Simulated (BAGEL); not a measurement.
# HF/def2-SVPD (density fitting with qzvpp-jkfit) run of SiHF3 (SMILES F[SiH](F)F)

What is the vertical ionisation energy of SiHF3 at HF/def2-SVPD (density fitting with qzvpp-jkfit)? 

Program for the calculation: BAGEL 1.2.2.

18 further runs of the same task are left out: 1 that didn't finish, 17 set aside as unsound or not needed.

## Step 1: The structure to begin with

SiHF3: 5 atoms, total charge 0, spin state singlet. SMILES: `F[SiH](F)F`. The coordinates come from a PBE0-D4/def2-TZVP relaxation.

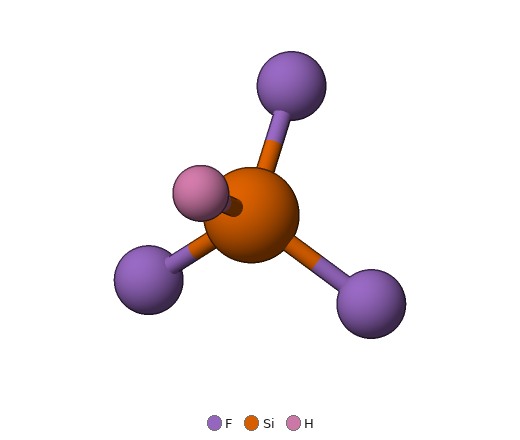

Viewed from a chosen angle; fluorine purple, silicon orange, hydrogen pink.

## Step 2: The energy at HF/def2-SVPD (density fitting with qzvpp-jkfit)

File hf.json:

```json
{ "bagel" : [

{
  "title" : "molecule",
  "basis" : "def2-svpd.json",
  "df_basis" : "qzvpp-jkfit",
  "angstrom" : true,
  "geometry" : [
    { "atom" : "F", "xyz" : [   -0.447100,   -0.082200,    1.491300 ] },
    { "atom" : "Si", "xyz" : [    0.040700,    0.001700,   -0.001800 ] },
    { "atom" : "F", "xyz" : [   -0.597100,    1.281400,   -0.657200 ] },
    { "atom" : "F", "xyz" : [   -0.495900,   -1.263300,   -0.767200 ] },
    { "atom" : "H", "xyz" : [    1.499400,    0.062400,   -0.065100 ] }
  ]
},
{
  "title" : "hf"
},
{
  "title" : "print",
  "file" : "orbitals.molden",
  "orbitals" : true
}

]}
```

The basis set def2-SVPD is read from a file made from the Basis Set Exchange's data (not shown).

Launch:

```
$ BAGEL_NUM_THREADS=1 BAGEL hf.json > hf.out
```

What it wrote:

```text
* using 1 threads per process

  ===============================================================
  ===============================================================

  *** Geometry ***

  { "atom" : "F", "xyz" : [     -0.844897,     -0.155335,      2.818149 ] },
  { "atom" : "Si", "xyz" : [      0.076912,      0.003213,     -0.003402 ] },
  { "atom" : "F", "xyz" : [     -1.128355,      2.421495,     -1.241928 ] },
  { "atom" : "F", "xyz" : [     -0.937115,     -2.387291,     -1.449798 ] },
  { "atom" : "H", "xyz" : [      2.833455,      0.117919,     -0.123021 ] },

  Number of auxiliary basis functions:      377

  Since a DF basis is specified, we compute 2- and 3-index integrals:
    o Being stored without compression. Storage requirement is 0.031 GB

  Number of basis functions:      101
  Number of electrons      :       42

    * METHOD: MOLECULE                             0.15

  *** RHF ***

  === Nuclear Repulsion ===
   188.4078504027

      * DIIS with orbital gradients will be used.

  === RHF iteration (def2-svpd.json) ===
      0       -587.24850026          0.02825686           0.05
      1       -587.52274521          0.02047036           0.05
      2       -587.70853494          0.00136114           0.05
      3       -587.70978329          0.00013913           0.05
      4       -587.70980067          0.00002700           0.05
      5       -587.70980154          0.00000578           0.05
      6       -587.70980158          0.00000116           0.05
      7       -587.70980158          0.00000027           0.05
      8       -587.70980158          0.00000013           0.05
      9       -587.70980158          0.00000002           0.05
     10       -587.70980158          0.00000000           0.05
    * SCF iteration converged.

    * Permanent dipole moment:
           (   -0.625925,    -0.026079,     0.027415) a.u.

    * METHOD: HF                                   0.70

    * METHOD: PRINT                                0.02

  ===============================================================
```

Wall time 1.1 s (1 thread of Arm Neoverse V1, shared host); peak memory 0.11 GiB.

## Step 3: The doublet cation

File hf.json:

```json
{ "bagel": [

{
  "title": "molecule",
  "basis": "def2-svpd.json",
  "df_basis": "qzvpp-jkfit",
  "angstrom": true,
  "geometry": [
    { "atom": "F", "xyz": [      -0.447100,      -0.082200,       1.491300 ] },
    { "atom": "Si", "xyz": [       0.040700,       0.001700,      -0.001800 ] },
    { "atom": "F", "xyz": [      -0.597100,       1.281400,      -0.657200 ] },
    { "atom": "F", "xyz": [      -0.495900,      -1.263300,      -0.767200 ] },
    { "atom": "H", "xyz": [       1.499400,       0.062400,      -0.065100 ] }
  ]
},

{ "title": "uhf", "charge": 1, "nopen": 1 },

{ "title": "print", "file": "orbitals.molden", "orbitals": true }

]}
```

The basis set def2-SVPD is read from a file made from the Basis Set Exchange's data (not shown).

Launch:

```
$ BAGEL_NUM_THREADS=1 BAGEL hf.json > hf.out
```

What it wrote:

```text
* using 1 threads per process

  ===============================================================
  ===============================================================

  *** Geometry ***

  { "atom" : "F", "xyz" : [     -0.844897,     -0.155335,      2.818149 ] },
  { "atom" : "Si", "xyz" : [      0.076912,      0.003213,     -0.003402 ] },
  { "atom" : "F", "xyz" : [     -1.128355,      2.421495,     -1.241928 ] },
  { "atom" : "F", "xyz" : [     -0.937115,     -2.387291,     -1.449798 ] },
  { "atom" : "H", "xyz" : [      2.833455,      0.117919,     -0.123021 ] },

  Number of auxiliary basis functions:      377

  Since a DF basis is specified, we compute 2- and 3-index integrals:
    o Being stored without compression. Storage requirement is 0.031 GB

  Number of basis functions:      101
  Number of electrons      :       42

    * METHOD: MOLECULE                             0.15

  *** Open-shell HF ***

  === Nuclear Repulsion ===
   188.4078504027

      * DIIS with orbital gradients will be used.

  === UHF iteration (def2-svpd.json) ===
      0       -586.66927878          0.05747873           0.11
      1       -586.93065585          0.04745918           0.11
      2       -587.07063003          0.03040335           0.11
      3       -587.18382373          0.00142678           0.11
      4       -587.18516137          0.00052656           0.11
      5       -587.18539827          0.00022684           0.11
      6       -587.18544967          0.00007527           0.11
      7       -587.18546045          0.00002808           0.11
      8       -587.18546418          0.00000711           0.11
      9       -587.18546462          0.00000356           0.11
     10       -587.18546468          0.00000153           0.11
     11       -587.18546472          0.00000039           0.11
     12       -587.18546472          0.00000012           0.11
     13       -587.18546472          0.00000004           0.12
     14       -587.18546472          0.00000002           0.11
     15       -587.18546472          0.00000001           0.11
    * SCF iteration converged.

    * S^2 (UHF) is 0.7591

    * Permanent dipole moment:
           (   -2.382303,    -0.099160,     0.103615) a.u.

    * METHOD: UHF                                  1.91

    * METHOD: PRINT                                0.02

  ===============================================================
```

Run time: 2.2 s. Hardware: 1 thread of Arm Neoverse V1, shared host; peak memory 0.11 GiB.

## Step 4: What came out

Level: HF/def2-SVPD (density fitting with qzvpp-jkfit).

| quantity | value |
| --- | --- |
| singlet SiHF3: total energy | -587.70980 Eh |
| singlet SiHF3: dipole moment | 1.59 D |
| singlet SiHF3: HOMO energy | -15.42 eV |
| singlet SiHF3: LUMO energy | 2.40 eV |
| singlet SiHF3: HOMO–LUMO gap | 17.82 eV |
| doublet cation: total energy | -587.18546 Eh |
| doublet cation: ⟨S²⟩ | 0.759 |
| vertical ionisation energy (to the doublet cation) | 14.268 eV |

In words: The vertical ionisation energy comes to 14.27 eV (1377 kJ/mol). −ε(HOMO) before ionisation, 15.42 eV, is 1.16 eV above this ionisation energy.
